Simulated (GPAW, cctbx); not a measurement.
# Structure factors of MnO by PBE, LDA, RPBE and r²SCAN

MnO, cubic, space group Fm3̄m (No. 225), with a = 4.450 Å. The same cell was run with PBE, LDA, RPBE and r²SCAN in GPAW, and the bars show how far three structure factors of the conventional cell lie from those by PBE. The cell and the atoms were relaxed with PBE first. The run is spin-polarised and started ferromagnetic. Core electrons are frozen as in free atoms, for r²SCAN as in those by PBE.

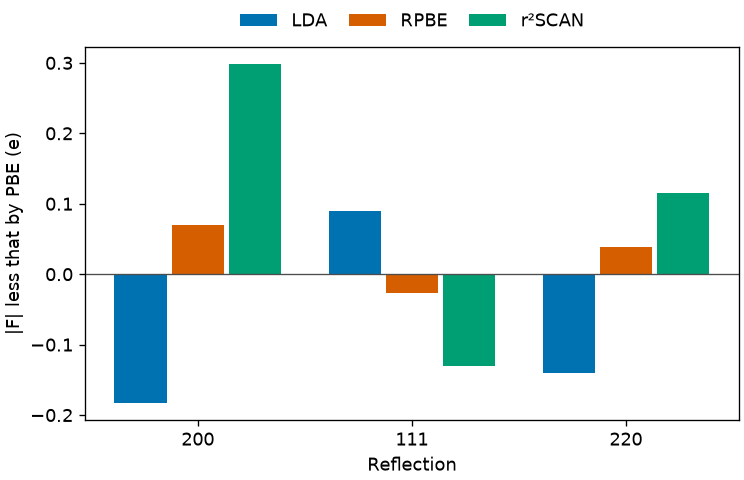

| functional | F(200) (e) | F(111) (e) | F(220) (e) |
| --- | --- | --- | --- |
| PBE | 94.434 | 53.094 | 76.719 |
| LDA | 94.251 | 53.184 | 76.579 |
| RPBE | 94.503 | 53.067 | 76.758 |
| r²SCAN | 94.732 | 52.964 | 76.834 |

The largest difference is 0.298 e, by r²SCAN on 200. For comparison, bonding itself changes |F| of 200 by 1.339 e with PBE, so the choice of functional is a small correction to it.

Values given without a source come from calculations.

Run times and hardware (MnO), on shared hosts:

| program | run | level | atoms | k-mesh | cutoff | hardware | runs | wall time |
| --- | --- | --- | --- | --- | --- | --- | --- | --- |
| GPAW | SCF and density | PBE, spin-polarised | 2 | 7×7×7 | 550 eV | 4 MPI ranks of Arm Neoverse N1 | 1 | 21 s |
| cctbx | structure factors | – | – | – | – | 1 thread of Arm Neoverse N1 | 4 | 0.46 to 0.57 s each |
| GPAW | SCF and density | LDA, spin-polarised | 2 | 7×7×7 | 550 eV | 4 MPI ranks of Arm Neoverse N1 | 1 | 15 s |
| GPAW | SCF and density | RPBE, spin-polarised | 2 | 7×7×7 | 550 eV | 4 MPI ranks of Arm Neoverse N1 | 1 | 16 s |
| GPAW | SCF and density | r2SCAN, spin-polarised | 2 | 7×7×7 | 550 eV | 4 MPI ranks of Arm Neoverse N1 | 1 | 32 s |

Each time is that of one step. Some steps read the files of earlier runs, which need not all be listed here.
